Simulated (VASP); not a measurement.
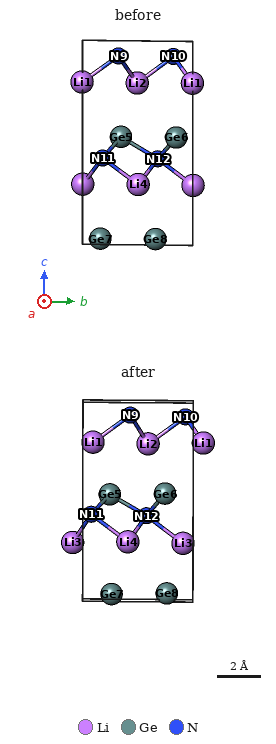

The structure of crystalline LiGeN (a generated structure, set up in P1) before (top) and after (bottom) a relaxation, at one scale.

The picture is a ball-and-stick view of the cell of the calculation, seen along the a axis.

The run lets cell and atoms move.

Theory: Kohn-Sham DFT of a periodic cell, PBE, VASP PAW PBE potentials, recommended (VASP).

The input:
```
PREC = Accurate
ENCUT = 520
EDIFF = 1E-6
ISMEAR = 0
SIGMA = 0.1
LREAL = F
LASPH = T
NELM = 120
ALGO = Normal
ISIF = 3
LWAVE = F
LCHARG = F
GGA = PE
IBRION = 2
NSW = 90
EDIFFG = -0.01
KPAR = 8
```

Command:
```bash
cat potpaw_PBE.64/Li_sv/POTCAR potpaw_PBE.64/Ge_d/POTCAR potpaw_PBE.64/N/POTCAR > POTCAR
mpirun -np 8 vasp_std > vasp.out
```

Q: Describe what moved and what it gained.

A: The relaxation stopped without meeting its thresholds, so the last structure isn't shown to be converged. The energy falls by 13.2 meV per atom in 89 geometry steps. Largest force component: 0.2 eV/Å at the start, 0.069 eV/Å at the end. Pressure: 0.32 GPa at the start and −0.05 GPa at the end. The largest moves relative to the cell, 0.56 Å, are those of Ge7, Ge8 and N10. Ge8 goes along [−1 2 0]. Largest moves by element: Ge 0.56 Å, N 0.56 Å, Li 0.53 Å. The volume changes by −2.4 %, with a 3.015 → 3.011 Å (−0.1 %), b 5.224 → 5.225 Å (0.0 %), c 9.694 → 9.434 Å (−2.7 %), α 90.6° → 90.3°, β 95.0° → 90.7°, γ 90.1° → 90.0°. Some distances before and after: Li3–N12 2.098 → 2.170 Å, Li1–N9 2.116 → 2.181 Å, Li1–N10 2.219 → 2.166 Å, Li2–N9 2.226 → 2.173 Å. Bond angles that change, for instance: Li3–N12–Li4 92.0° → 88.2°, N11–Li3–N12 91.9° → 88.3°, N11–Li4–N12 91.4° → 88.2°. The space group stays P1 (No. 1).

Limits of the set-up: layers or molecules are held without a dispersion correction, so their spacing is unreliable.

Timing: the PBE cell relaxation behind this (12 atoms in its input) lasted 43 min of wall time on 8 MPI ranks of Intel Xeon 6975P-C (Granite Rapids). The host was shared with other jobs, which can slow a run.
